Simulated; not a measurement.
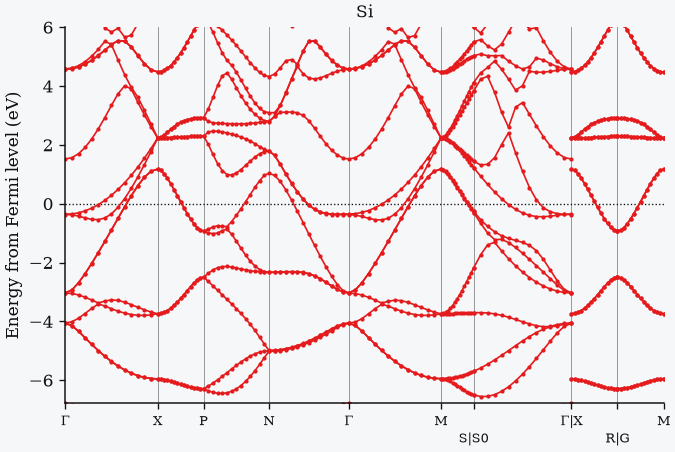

Band structure. Energies are counted from the Fermi level.

Structure: Si, space group I4_1/amd, 4 atoms in the cell.

Computed with an electronic-structure code: DFT PBE, scalar-relativistic, plane waves, PAW, no spin polarisation, 14×14×14 k mesh, 420 eV cutoff, Gaussian smearing of 0.1 eV.

### Does this material conduct, going by its bands?

A metal: 4 bands cross the Fermi level along this path.

### On which lines of the path do bands cross the Fermi level?

Bands cross the Fermi level on every line of the path.

The structure is an invented one, so it need not be a known or stable phase.

Run time: the PBE single point behind this (4 atoms in its input) took 82 s of wall time on one thread of Arm Neoverse V1, with a peak memory of 0.65 GiB. The host was shared, and the program was a development build.
